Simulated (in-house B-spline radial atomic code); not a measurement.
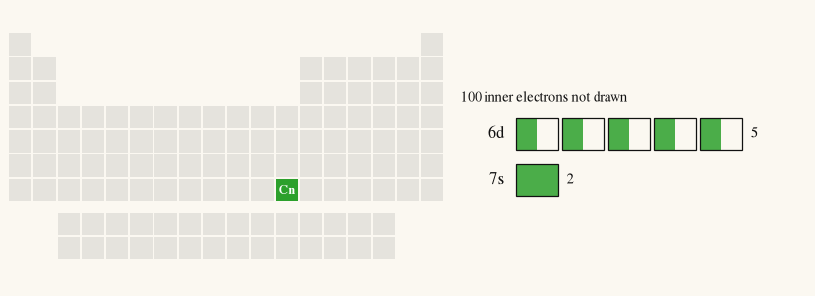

**Figure 1.** Left, the place of copernicium in the periodic table; right, the outer shells as the input fills them: a box for each of the 2l + 1 orbitals, shaded by the share of the shell that is filled, with the electron count at the right.

Run report: Cn⁵⁺, RPA and GW calculation

System: Cn⁵⁺, configuration [Rn] 5f14 6d5 7s2.
Method: RPA, second-order and SOSEX correlation energies and G0W0 (contour deformation) on a scalar-relativistic (spin-free one-electron X2C) mean field, all electrons, B-spline basis (in-house B-spline radial atomic code).

### Input
```
Z = 112
electrons = 107.0
configuration = [Rn] 5f14 6d5 7s2
hamiltonian = x2c
method = hse06
lmax = 9
frozen_shells = 4
rms_radius = 6.071585889341805
spin_polarised = True
box_radius = 10.43
intervals = 66
```

Hardware: 1 thread of Intel Xeon @ 2.50GHz (Skylake/Cascade Lake), 16 GiB of memory available, shared host.

Launched within a batch (the task file carries these settings):
```bash
python <driver script> task.json out
```

The program writes its results to a structured record and prints no log; tables and figures of this report are taken from that record.

### Outcome

- outcome: refused by the program

### What went wrong

The program refused the input; the driver noted: an empty level lies below or at an occupied one.

The calculation behind this lasted 1.7 s of wall time on one thread of Intel Xeon Platinum 8259CL (Skylake/Cascade Lake). The machine was shared with other jobs, which can slow a run.
